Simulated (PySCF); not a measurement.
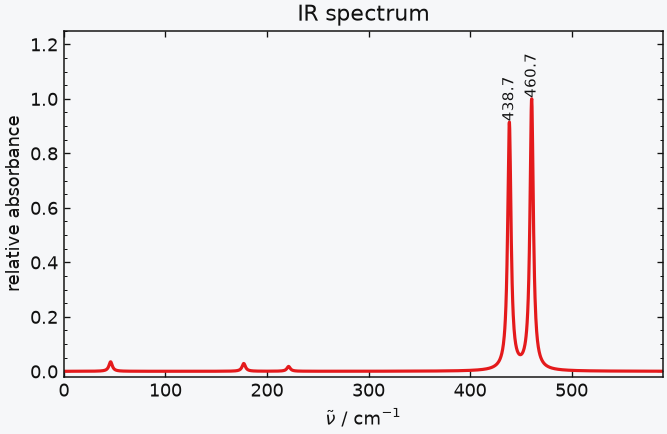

Unscaled harmonic wavenumbers and double-harmonic intensities, PBE0/def2-SVP, PySCF, isolated molecule. Structures are the lowest points that the searches found. Degenerate modes count as one line, with their intensities summed. Lorentzian lines of 4 cm⁻¹ full width. Close modes add up in the curve.

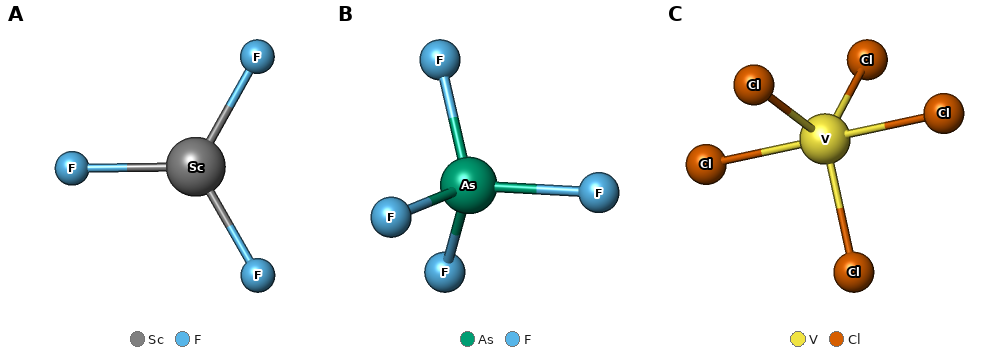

### Which molecule gives this infrared spectrum? The candidates are drawn in the second picture. Charge and spin: A neutral singlet; B +1 singlet; C neutral singlet.

Structure C, VCl₅, singlet. It has its most intense lines at 460.7 and 438.7 cm⁻¹.

Caveats: double-zeta basis on some or all atoms.

Run times: 3 of the runs behind this (PySCF; inputs of 4 to 6 atoms) needed 11 to 91 s of wall time each, on 2 to 4 threads of various Arm Neoverse and Intel Xeon processors. The hosts were shared with other jobs.
